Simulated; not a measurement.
**CuB3: which structure is lowest**

Which of 2 starting structures gives the lowest energy for CuB3? Each is relaxed alike.

Method: DFT PBE, scalar-relativistic, plane waves, PAW.

### Step 1. The system as given

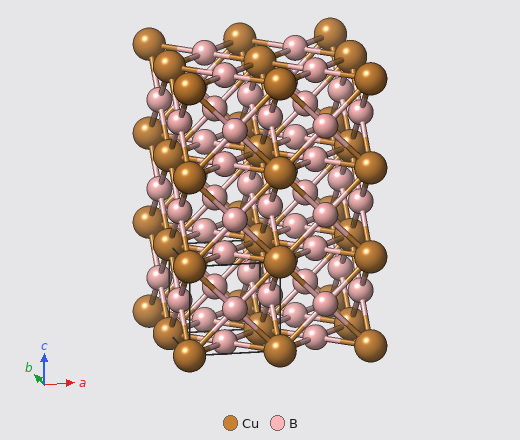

The starting structure, seen slightly off an axis (copper orange, boron pink). 2×2×3 cells are drawn. Atoms on the faces are drawn again on the opposite ones.

As a file:

```
Cu B
1.0
     3.14493    0.00000    0.00000
     0.00000    3.14493    0.00000
     0.00000    0.00000    3.11261
Cu B
1 3
Direct
  0.00000 0.00000 0.00000
  0.00000 0.50000 0.50000
  0.50000 0.00000 0.50000
  0.50000 0.50000 0.00000
```

This is candidate A: Cu3Pd type (P4/mmm, No. 123).

### Step 2. Probe: one point at the start (candidate A)

input.yaml

```yaml
crystal:
  lattice:
    - [3.1449319685, 0.0, 0.0]
    - [0.0, 3.1449319685, 0.0]
    - [0.0, 0.0, 3.1126064573]
  atoms:
    - { symbol: Cu, position: [0.0, 0.0, 0.0] }
    - { symbol: B, position: [0.0, 0.5, 0.5] }
    - { symbol: B, position: [0.5, 0.0, 0.5] }
    - { symbol: B, position: [0.5, 0.5, 0.0] }
basis:
  ecutwfc: 420
kpoints:
  mp_grid: { grid: [6, 6, 6] }
hamiltonian:
  xc: pbe
scf:
  occupations: { method: gaussian, width: 0.1 }
  lower_state_search: "off"
output:
  forces: true
  stress: true
  eigenvalues: true
```

On the command line:

```
$ dft run input.yaml --threads 1 --pin off --max-ram 2560MiB --backend cpu --events-out ev --progress --plain --runs-dir out
```

Standard output, shortened:

```text
Warning: RAYON_NUM_THREADS=1 ignored (pool sized by the plan → 1); use --threads N
[...]
Pseudopotentials: kind: paw
Pseudopotential: Cu, paw, valence charge 19, recommended cutoff 420 eV (normal), Cu.paw
Pseudopotential: B, paw, valence charge 3, recommended cutoff 420 eV (normal), B.paw
Functional definition: PBE
[...]
Crystal: 4 atoms, lattice volume = 30.786 Å³
Basis set: ecut = 420 eV, 619 PW (Γ), exchange–correlation on 48×48×48 points (8 copies of the dense FFT grid, shifted against one another)
Bands: 18, of which v1, the nominal top of the filled ones, is band 14 counted from 1 (13 counted from 0)
Symmetry: 16 space group operations
Space group: P4/mmm (ITA 123), of the structure as read, at distance tolerance 3.1e-5 Å
[...]
Entropy (-TS):   -0.010479 eV (-2.620 meV/atom)
Fermi energy:    15.239961 eV
[...]
--- Forces (eV/Å), atoms counted from 1 ---
  atom   1  Cu     0.00000000     0.00000000     0.00000000
  atom   2  B      0.00000000    -0.00000000     0.00000000
  atom   3  B      0.00000000    -0.00000000    -0.00000000
  atom   4  B     -0.00000000    -0.00000000    -0.00000000
[...]
--- Stress (GPa, compression-positive) ---
       -2.504693       0.000000       0.000000
        0.000000      -2.504693      -0.000000
        0.000000      -0.000000       0.328825
  P = ⅓ Tr σ = -1.5602 GPa (-15.602 kbar)
--- Band table (eV; the first three rows and the last of 40) ---
  k-point 0: bands = ["-99.3387", "-56.7177", "-56.7113", "-56.7113", "-0.7195", "8.7694", "8.8243", "10.1915", "10.1915", "10.3912", "10.5215", "10.5215", "10.5221", "16.4688", "16.6235", "18.6311", "19.5104", "19.5104"]
[...]
```

Wall time 0.75 s (1 thread of Intel Xeon 6975P-C (Granite Rapids), shared host); peak memory 0.33 GiB.

The probe gives pressure -1.6 GPa, largest force 0.00 eV/Å, gap on this mesh none (metal). By this gap the next run takes a mesh of 14×14×14.

### Step 3. Relaxing cell and atoms (candidate A)

input.yaml, as its differences from that of step 2:

```diff
@@ -13,3 +13,3 @@
 kpoints:
-  mp_grid: { grid: [6, 6, 6] }
+  mp_grid: { grid: [14, 14, 14] }
 hamiltonian:
@@ -18,3 +18,2 @@
   occupations: { method: gaussian, width: 0.1 }
-  lower_state_search: "off"
 output:
@@ -23 +22,6 @@
   eigenvalues: true
+relax:
+  adjacent_minimum: "off"
+  f_tol: 0.01
+  max_steps: 80
+  cell: { stress_tol: 0.05 }
```

On the command line:

```
$ dft run input.yaml --threads 1 --pin off --max-ram 2560MiB --backend cpu --events-out ev --progress --plain --runs-dir out
```

Standard output:

```text
Warning: RAYON_NUM_THREADS=1 ignored (pool sized by the plan → 1); use --threads N
Engine: dft, x86_64-unknown-linux-gnu
Pseudopotentials: kind: paw
Pseudopotential: Cu, paw, valence charge 19, recommended cutoff 420 eV (normal), Cu.paw
Pseudopotential: B, paw, valence charge 3, recommended cutoff 420 eV (normal), B.paw
Functional definition: PBE
  parameter kappa = 0.804
  parameter beta = 0.06672455060314922
  exchange = pbe_x(kappa = kappa, mu = beta*pi^2/3)
  correlation = pbe_c(beta = beta)
Crystal: 4 atoms, lattice volume = 30.786 Å³
Basis set: ecut = 420 eV, 619 PW (Γ), exchange–correlation on 48×48×48 points (8 copies of the dense FFT grid, shifted against one another)
Bands: 18, of which v1, the nominal top of the filled ones, is band 14 counted from 1 (13 counted from 0)
Symmetry: 16 space group operations
Space group: P4/mmm (ITA 123), of the structure as read, at distance tolerance 3.1e-5 Å
k-points: 288 of 2744
Non-local potential: Cu, projectors of the file, l = 0: 3, l = 1: 2, l = 2: 3, l = 3: 1
Non-local potential: B, projectors of the file, l = 0: 2, l = 1: 2, l = 2: 1
PAW form: soft (Blöchl's): semilocal exchange-correlation on the pseudo side does not see the compensation charge
PAW one-centre angular grid: Cu, 590 points (default); XC on 64 Gauss nodes
PAW one-centre angular grid: B, 110 points (default); XC on 64 Gauss nodes
Initial density: superposition of atomic densities (neutral atoms: chi_scale 0, normalization atom), corrected by the library's trained network
Initial wavefunctions: pseudopotential atomic-orbital guess
Functional: x = pbe(κ = 0.804, μ = 0.2195149727645171), c = pbe(β = 0.06672455060314922)
SCF iter   1: F=—  HF=-7087.832867 eV  |F-HF|=—  |Δ(HF+E_count)|=         —  Δρ=1.56e-2  dr2=4.42e-2  ethr=1.77e-3  ⟨swp⟩=4.1  Hψ=20904  notcnv=0
preconditioner: auto → none  [metal: Δε(μ)=0.002 eV  Ē_g=9.299 eV  σ=0.100 eV  W_gap=0.01  n_scr=6 (ndim 8)  ℏωp=29.9 eV  f_vac=0.000  D(μ)=1.20/eV (n_scr^D=6)  sad-step TF]
SCF iter   2: F=—  HF=-7087.826408 eV  |F-HF|=—  |Δ(HF+E_count)|=   6.46e-3  Δρ=3.76e-3  dr2=2.93e-3  ethr=1.58e-4  ⟨swp⟩=2.1  Hψ=9635  notcnv=0  defer=21
SCF iter   3: F=—  HF=-7087.825647 eV  |F-HF|=—  |Δ(HF+E_count)|=   7.61e-4  Δρ=1.66e-3  dr2=5.27e-4  ethr=1.05e-5  ⟨swp⟩=1.2  Hψ=5430  notcnv=0  defer=21
SCF iter   4: F=—  HF=-7087.825546 eV  |F-HF|=—  |Δ(HF+E_count)|=   1.01e-4  Δρ=1.35e-4  dr2=2.02e-6  ethr=1.88e-6  ⟨swp⟩=2.0  Hψ=6616  notcnv=0  defer=21
SCF iter   5: F=—  HF=-7087.825557 eV  |F-HF|=—  |Δ(HF+E_count)|=   1.06e-5  Δρ=2.82e-5  dr2=2.01e-7  ethr=7.21e-9  ⟨swp⟩=2.0  Hψ=9151  notcnv=0  defer=21
SCF iter   6: F=-7087.825557 eV  HF=-7087.825557 eV  |F-HF|=1.08e-8  |Δ(HF+E_count)|=   5.16e-8  Δρ=5.60e-6  dr2=1.39e-8  ethr=3.57e-10  ⟨swp⟩=5.1  Hψ=19949  notcnv=0
SCF 1 converged in 6 iterations: F = -7087.825557 eV  dr2 = 1.39e-8
relax step   1: F+E_penalty+E_count = -7087.82555670 eV  Δ(F+E_penalty+E_count) = +0.000e0 eV  max|allowed force component| = 7.889e-30 eV/Å  Δτ_max = 0.0000 Å  P = -1.164 GPa  Ω = 30.786 Å³  (6 SCF iters, dr2 threshold 1.00e-7 eV, accepted)
Crystal: 4 atoms, lattice volume = 30.697 Å³
Initial density: handed on by an earlier stage of this run
Initial wavefunctions: those handed on with the density
iter 1 solved again at ethr=1.76e-6 eV; its pass at ethr=3.10e-3 eV (dr2=4.91e-4 eV) is discarded
SCF iter   1: F=—  HF=-7087.827648 eV  |F-HF|=—  |Δ(HF+E_count)|=         —  Δρ=1.37e-3  dr2=4.82e-4  ethr=1.76e-6  ⟨swp⟩=2.1  Hψ=28663  notcnv=0
preconditioner: auto → none  [metal: Δε(μ)=0.014 eV  Ē_g=9.251 eV  σ=0.100 eV  W_gap=0.08  n_scr=6 (ndim 8)  ℏωp=30.0 eV  f_vac=0.000  D(μ)=1.23/eV (n_scr^D=6)]
SCF iter   2: F=—  HF=-7087.827573 eV  |F-HF|=—  |Δ(HF+E_count)|=   7.54e-5  Δρ=2.42e-4  dr2=1.14e-5  ethr=1.72e-6  ⟨swp⟩=2.5  Hψ=7081  notcnv=0
SCF iter   3: F=—  HF=-7087.827583 eV  |F-HF|=—  |Δ(HF+E_count)|=   9.89e-6  Δρ=1.49e-4  dr2=4.89e-6  ethr=4.06e-8  ⟨swp⟩=2.1  Hψ=8961  notcnv=0
iter 4 did not close the SCF: its close was put off for the readings that it lacked (scf_convergence_deferred on its scf_iter line)
SCF iter   4: F=-7087.827582 eV  HF=-7087.827582 eV  |F-HF|=2.85e-8  |Δ(HF+E_count)|=   7.13e-7  Δρ=2.66e-5  dr2=7.25e-8  ethr=1.75e-8  ⟨swp⟩=2.6  Hψ=7370  notcnv=0
iter 5 did not close the SCF: its close was put off for the readings that it lacked (scf_convergence_deferred on its scf_iter line)
SCF iter   5: F=-7087.827582 eV  HF=-7087.827582 eV  |F-HF|=2.85e-10  |Δ(HF+E_count)|=   3.79e-8  Δρ=1.78e-6  dr2=7.98e-10  ethr=2.59e-10  ⟨swp⟩=2.6  Hψ=8904  notcnv=0
SCF iter   6: F=-7087.827582 eV  HF=-7087.827582 eV  |F-HF|=5.46e-12  |Δ(HF+E_count)|=  2.64e-11  Δρ=1.43e-7  dr2=4.20e-12  ethr=2.85e-12  ⟨swp⟩=1.0  Hψ=14412  notcnv=0
the search or the solves at the SCF's close seem to have found levels that the self-consistency loop had missed (the run counts 1). By its estimate they hold under 1e-12 electrons; where the run keeps them, the occupations were computed again with them
SCF 2 converged in 6 iterations: F = -7087.827582 eV  dr2 = 4.20e-12
relax step   2: F+E_penalty+E_count = -7087.82758223 eV  Δ(F+E_penalty+E_count) = -2.026e-3 eV  max|allowed force component| = 4.314e-31 eV/Å  Δτ_max = 0.0000 Å  P = -0.539 GPa  Ω = 30.697 Å³  energy of the carried Pulay correction = +1.690e-4 eV  (6 SCF iters, dr2 threshold 4.00e-7 eV, accepted)
Crystal: 4 atoms, lattice volume = 30.620 Å³
iter 1 solved again at ethr=1.41e-6 eV; its pass at ethr=3.10e-3 eV (dr2=3.94e-4 eV) is discarded
SCF iter   1: F=—  HF=-7087.828238 eV  |F-HF|=—  |Δ(HF+E_count)|=         —  Δρ=1.22e-3  dr2=3.88e-4  ethr=1.41e-6  ⟨swp⟩=2.2  Hψ=28415  notcnv=0
preconditioner: auto → none  [metal: Δε(μ)=0.001 eV  Ē_g=9.273 eV  σ=0.100 eV  W_gap=0.00  n_scr=6 (ndim 8)  ℏωp=30.0 eV  f_vac=0.000  D(μ)=1.24/eV (n_scr^D=6)]
SCF iter   2: F=—  HF=-7087.828193 eV  |F-HF|=—  |Δ(HF+E_count)|=   4.55e-5  Δρ=2.04e-4  dr2=8.71e-6  ethr=1.39e-6  ⟨swp⟩=2.5  Hψ=7118  notcnv=0
SCF iter   3: F=—  HF=-7087.828187 eV  |F-HF|=—  |Δ(HF+E_count)|=   5.38e-6  Δρ=1.29e-4  dr2=3.81e-6  ethr=3.11e-8  ⟨swp⟩=2.0  Hψ=8954  notcnv=0
iter 4 did not close the SCF: its close was put off for the readings that it lacked (scf_convergence_deferred on its scf_iter line)
SCF iter   4: F=-7087.828187 eV  HF=-7087.828187 eV  |F-HF|=2.51e-8  |Δ(HF+E_count)|=   5.71e-7  Δρ=2.23e-5  dr2=4.93e-8  ethr=1.36e-8  ⟨swp⟩=2.6  Hψ=7430  notcnv=0
iter 5 did not close the SCF: its close was put off for the readings that it lacked (scf_convergence_deferred on its scf_iter line)
SCF iter   5: F=-7087.828187 eV  HF=-7087.828187 eV  |F-HF|=2.21e-10  |Δ(HF+E_count)|=   3.04e-8  Δρ=1.46e-6  dr2=5.49e-10  ethr=1.76e-10  ⟨swp⟩=2.7  Hψ=8916  notcnv=0
SCF iter   6: F=-7087.828187 eV  HF=-7087.828187 eV  |F-HF|=4.55e-12  |Δ(HF+E_count)|=  3.00e-11  Δρ=1.14e-7  dr2=2.91e-12  ethr=1.96e-12  ⟨swp⟩=1.0  Hψ=14477  notcnv=0
SCF 3 converged in 6 iterations: F = -7087.828187 eV  dr2 = 2.91e-12
relax step   3: F+E_penalty+E_count = -7087.82818658 eV  Δ(F+E_penalty+E_count) = -6.044e-4 eV  max|allowed force component| = 6.779e-31 eV/Å  Δτ_max = 0.0000 Å  P = +0.020 GPa  Ω = 30.620 Å³  energy of the carried Pulay correction = +3.171e-4 eV  (6 SCF iters, dr2 threshold 4.00e-7 eV, accepted)
Initial wavefunctions: pseudopotential atomic-orbital guess (no wavefunctions were taken with the density)
iter 1 solved again at ethr=7.27e-9 eV; its pass at ethr=3.10e-3 eV (dr2=2.03e-6 eV) is discarded
SCF iter   1: F=—  HF=-7087.827875 eV  |F-HF|=—  |Δ(HF+E_count)|=         —  Δρ=1.07e-4  dr2=9.47e-8  ethr=7.27e-9  ⟨swp⟩=3.1  Hψ=36352  notcnv=0
preconditioner: auto → none  [metal: Δε(μ)=0.002 eV  Ē_g=9.281 eV  σ=0.100 eV  W_gap=0.01  n_scr=6 (ndim 8)  ℏωp=30.0 eV  f_vac=0.000  D(μ)=1.24/eV (n_scr^D=6)]
SCF iter   2: F=—  HF=-7087.827896 eV  |F-HF|=—  |Δ(HF+E_count)|=   2.12e-5  Δρ=5.41e-5  dr2=3.15e-8  ethr=3.38e-10  ⟨swp⟩=2.1  Hψ=7788  notcnv=0
SCF iter   3: F=—  HF=-7087.827898 eV  |F-HF|=—  |Δ(HF+E_count)|=   1.26e-6  Δρ=8.73e-6  dr2=8.15e-9  ethr=1.12e-10  ⟨swp⟩=2.7  Hψ=8450  notcnv=0
iter 4 did not close the SCF: its close was put off for the readings that it lacked (scf_convergence_deferred on its scf_iter line)
SCF iter   4: F=-7087.827898 eV  HF=-7087.827898 eV  |F-HF|=5.18e-11  |Δ(HF+E_count)|=   9.31e-9  Δρ=4.72e-7  dr2=1.32e-11  ethr=2.91e-11  ⟨swp⟩=2.2  Hψ=7804  notcnv=0
iter 5 did not close the SCF: its close was put off for the readings that it lacked (scf_convergence_deferred on its scf_iter line)
SCF iter   5: F=-7087.827898 eV  HF=-7087.827898 eV  |F-HF|=1.82e-12  |Δ(HF+E_count)|=  5.37e-11  Δρ=5.58e-8  dr2=5.35e-13  ethr=1.00e-12  ⟨swp⟩=1.0  Hψ=5184  notcnv=0
iter 6 did not close the SCF: its close was put off for the readings that it lacked (scf_convergence_deferred on its scf_iter line)
SCF iter   6: F=-7087.827898 eV  HF=-7087.827898 eV  |F-HF|=9.09e-13  |Δ(HF+E_count)|=  1.82e-12  Δρ=1.24e-8  dr2=1.47e-14  ethr=1.00e-12  ⟨swp⟩=1.0  Hψ=5184  notcnv=0
iter 7 did not close the SCF: its close was put off for the readings that it lacked (scf_convergence_deferred on its scf_iter line)
SCF iter   7: F=-7087.827898 eV  HF=-7087.827898 eV  |F-HF|=1.82e-12  |Δ(HF+E_count)|=    0.00e0  Δρ=4.90e-9  dr2=1.87e-15  ethr=1.00e-12  ⟨swp⟩=1.0  Hψ=5184  notcnv=0
SCF iter   8: F=-7087.827898 eV  HF=-7087.827898 eV  |F-HF|=2.73e-12  |Δ(HF+E_count)|=  9.09e-13  Δρ=1.24e-9  dr2=1.08e-16  ethr=1.00e-12  ⟨swp⟩=1.0  Hψ=11520  notcnv=0
SCF 4 converged in 8 iterations: F = -7087.827898 eV  dr2 = 1.08e-16
relax step   4: F+E_penalty+E_count = -7087.82789753 eV  Δ(F+E_penalty+E_count) = +2.891e-4 eV  max|allowed force component| = 9.984e-31 eV/Å  Δτ_max = 0.0000 Å  P = +0.014 GPa  Ω = 30.620 Å³  stress off target by 3.30e-2 GPa  SCF on the basis re-selected at this cell (its energy is not comparable with the rows above)  (8 SCF iters)
basis re-selected at this cell: Δ(F+E_penalty+E_count) = +2.891e-4 eV, ΔP = -0.006 GPa vs the last step (what re-selecting the basis moved, of the pressure what is left beyond the Pulay correction that the steps carried, after the strain that the cell walked since its last selection, with what the two solves' SCF thresholds leave and, on support functions, any second-order correction that the steps lacked; it is no measure of the basis error at this ecutwfc). This SCF's stress stands 3.30e-2 GPa from its target on what of the cell is left free (relax.cell.stress_tol is 5.00e-2 GPa) and its largest allowed force component is 9.98e-31 eV/Å (relax.f_tol is 1.00e-2 eV/Å): within both
SCF converged after 8 iterations
Free energy (F): -7087.827898 eV
Harris-Foulkes:  -7087.827898 eV  (|F-HF|=2.73e-12)
Internal energy: -7087.821722 eV  (E = F + TS)
E sigma→0 (E₀):  -7087.824810 eV
Entropy (-TS):   -0.006175 eV (-1.544 meV/atom)
Fermi energy:    15.298732 eV
--- Per-component energies (eV) ---
  E_band       = -352.645500
  E_kinetic    = 435.007866
  E_local      = -5074.329365  (includes V_loc(G=0)·N_el)
  E_nonlocal   = 422.327845
  E_hartree    = 2272.220553
  E_xc         = -184.915084
  E_vxc        = -228.977675  (∫ρ·V_xc dr)
  E_paw        = -1893.734638  (= ΣΔE_a)
  E_vpaw       = -451.115580  (= ΣTr[D̂ρ^β])
  E_aug_tail   = 0.000304  (compensation charges beyond the density's cutoff)
  E_ewald      = -3064.399203
  E_smearing   = -0.006175  (= −TS)
  E_closure    = 0.000000  (closes the sum)
  Σ components = -7087.827898   (vs F -7087.827898, Δ=0.00e0)
--- Forces (eV/Å), atoms counted from 1 ---
  atom   1  Cu     0.00000000     0.00000000     0.00000000
  atom   2  B     -0.00000000    -0.00000000     0.00000000
  atom   3  B     -0.00000000     0.00000000     0.00000000
  atom   4  B      0.00000000     0.00000000     0.00000000
  max |Σ_I F_I| component: 7.40e-31 eV/Å
--- Stress (GPa, compression-positive) ---
        0.004868      -0.000000       0.000000
       -0.000000       0.004868       0.000000
        0.000000       0.000000       0.033003
  P = ⅓ Tr σ = 0.0142 GPa (0.142 kbar)
--- Band table (eV; the first three rows and the last of 288) ---
  k-point 0: bands = ["-99.2448", "-56.6201", "-56.6200", "-56.6200", "-0.6782", "8.8740", "8.8746", "10.3270", "10.3270", "10.3292", "10.6115", "10.6115", "10.6115", "16.6833", "16.6851", "18.7244", "19.6294", "19.6294"]
  k-point 1: bands = ["-99.2448", "-56.6203", "-56.6200", "-56.6200", "-0.6102", "8.5866", "8.8835", "10.0888", "10.0888", "10.3214", "10.6140", "10.9082", "10.9082", "16.6847", "16.8654", "18.9899", "19.5525", "19.5636"]
  k-point 2: bands = ["-99.2448", "-56.6210", "-56.6200", "-56.6200", "-0.4070", "7.8123", "8.9103", "9.8000", "9.8000", "10.3632", "10.6211", "11.3745", "11.3745", "16.6891", "17.1572", "19.3039", "19.3039", "19.3432"]
  k-point 287: bands = ["-99.2443", "-56.6243", "-56.6242", "-56.6242", "7.2673", "7.2914", "7.2914", "7.2919", "8.3465", "8.3465", "8.3467", "11.0002", "11.0004", "13.7949", "13.7954", "13.7954", "15.7432", "25.0798"]
--- Relaxed structure (3 steps of the walk, 3 accepted, 1 SCFs on fresh bases) ---
  F+E_penalty+E_count = -7087.82789753 eV   max|allowed force component| = 9.984e-31 eV/Å   (the final SCF, on the basis selected at the relaxed cell)
  cell:  # Å, volume = 30.6198 Å³
    - [3.128600415340079, 2.282853213916096e-33, -5.073007142035769e-34]
    - [2.282853213916096e-33, 3.128600415340079, 7.367938944385285e-34]
    - [-5.020863709099835e-34, 7.29220681559738e-34, 3.128250888384251]
  atoms:
    - { symbol: Cu, position: [5.4799966179278775e-36, 1.8199998998615616e-35, 6.305438167066357e-36] }
    - { symbol: B, position: [-3.2214661676709505e-36, 0.5, 0.5] }
    - { symbol: B, position: [0.5, 9.353698720344058e-37, 0.5] }
    - { symbol: B, position: [0.5, 0.5, -9.646749190986058e-36] }
```

Wall time 19 s (1 thread of Intel Xeon 6975P-C (Granite Rapids), shared host); peak memory 0.47 GiB.

Step by step:

| step | energy from step 1 (eV/cell) | largest force component (eV/Å) | pressure (GPa) | volume (Å³) |
| --- | --- | --- | --- | --- |
| 1 | 0.0000 | 0.0000 | -1.16 | 30.79 |
| 2 | -0.0020 | 0.0000 | -0.54 | 30.70 |
| 3 | -0.0026 | 0.0000 | 0.02 | 30.62 |
| 4 | -0.0023 | 0.0000 | 0.01 | 30.62 |

Step 1 is the start. Step 4 repeats the geometry before it on a plane-wave basis chosen anew for that cell, so its energy need not be comparable with the rows above.

|  | before | after | change |
| --- | --- | --- | --- |
| a (Å) | 3.145 | 3.129 | -0.5 % |
| b (Å) | 3.145 | 3.129 | -0.5 % |
| c (Å) | 3.113 | 3.128 | +0.5 % |
| volume (Å³/atom) | 7.70 | 7.65 | -0.5 % |
| shortest distance (Å) | 2.212 | 2.212 | 0.0 % |
| space group (0.01 Å) | P4/mmm | Pm-3m | changed |

### Step 4. Changed: ecutwfc 500 eV, eigensolver.kind davidson

input.yaml

```yaml
crystal:
  lattice:
    - [3.1286004153, 0.0, 0.0]
    - [0.0, 3.1286004153, 0.0]
    - [0.0, 0.0, 3.1282508884]
  atoms:
    - { symbol: Cu, position: [0.0, 0.0, 0.0] }
    - { symbol: B, position: [0.0, 0.5, 0.5] }
    - { symbol: B, position: [0.5, 0.0, 0.5] }
    - { symbol: B, position: [0.5, 0.5, 0.0] }
basis:
  ecutwfc: "500 eV"
kpoints:
  mp_grid: { grid: [14, 14, 14] }
hamiltonian:
  xc: pbe
scf:
  occupations: { method: gaussian, width: 0.1 }
  eigensolver: { kind: davidson }
output:
  forces: true
  eigenvalues: true
  stress: true
```

On the command line:

```
$ dft run input.yaml --threads 1 --pin off --max-ram 2560MiB --backend cpu --events-out ev --progress --plain --runs-dir out
```

Standard output, shortened:

```text
Warning: RAYON_NUM_THREADS=1 ignored (pool sized by the plan → 1); use --threads N
[...]
Pseudopotentials: kind: paw
Pseudopotential: Cu, paw, valence charge 19, recommended cutoff 420 eV (normal), Cu.paw
Pseudopotential: B, paw, valence charge 3, recommended cutoff 420 eV (normal), B.paw
Functional definition: PBE
[...]
Crystal: 4 atoms, lattice volume = 30.620 Å³
[...]
  atom   4  B      0.00000000     0.00000000     0.00000000
[...]
--- Stress (GPa, compression-positive) ---
       -0.043907       0.000000       0.000000
        0.000000      -0.043907       0.000000
        0.000000       0.000000      -0.015723
  P = ⅓ Tr σ = -0.0345 GPa (-0.345 kbar)
--- Band table (eV; the first three rows and the last of 288) ---
  k-point 0: bands = ["-99.2475", "-56.6227", "-56.6227", "-56.6227", "-0.6787", "8.8728", "8.8734", "10.3259", "10.3259", "10.3280", "10.6098", "10.6098", "10.6098", "16.6818", "16.6836", "18.7244", "19.6284", "19.6284"]
[...]
```

Wall time 7 s (1 thread of Intel Xeon 6975P-C (Granite Rapids), shared host); peak memory 0.42 GiB.

```csv
run,ending,energy change,pressure (GPa),gap (eV),force (eV/Å),cycles,time
step 3,converged,0,0.0,0.00,0.00,-,19 s
variant,converged,-1.9 meV/atom,0.0,0.00,0.00,7,7 s
```

Changing the cutoff and solver moves the energy by -1.9 meV/atom. More plane waves (500 against 420 eV) lower the energy, so the reference carries about that much basis error.

### Step 5. Candidate B: Cu3Au (L1_2) type (Pm-3m, No. 221)

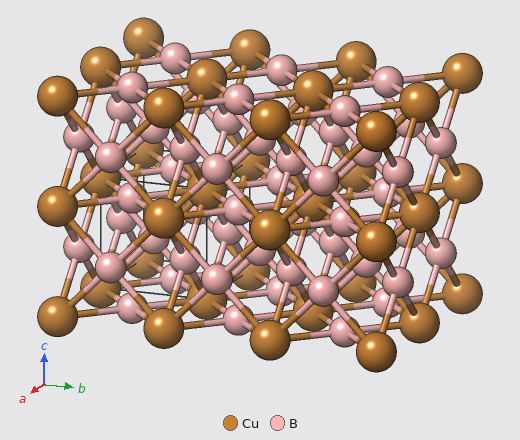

The start of candidate B, seen slightly off an axis (copper orange, boron pink); 2×3×2 cells, with atoms on the faces drawn twice.

```
CELL_PARAMETERS angstrom
3.15728 0.00000 0.00000
0.00000 3.15728 0.00000
0.00000 0.00000 3.15728
ATOMIC_POSITIONS crystal
Cu 0.00000 0.00000 0.00000
B 0.00000 0.50000 0.50000
B 0.50000 0.00000 0.50000
B 0.50000 0.50000 0.00000
```

(Continued in part 2 of 2.)
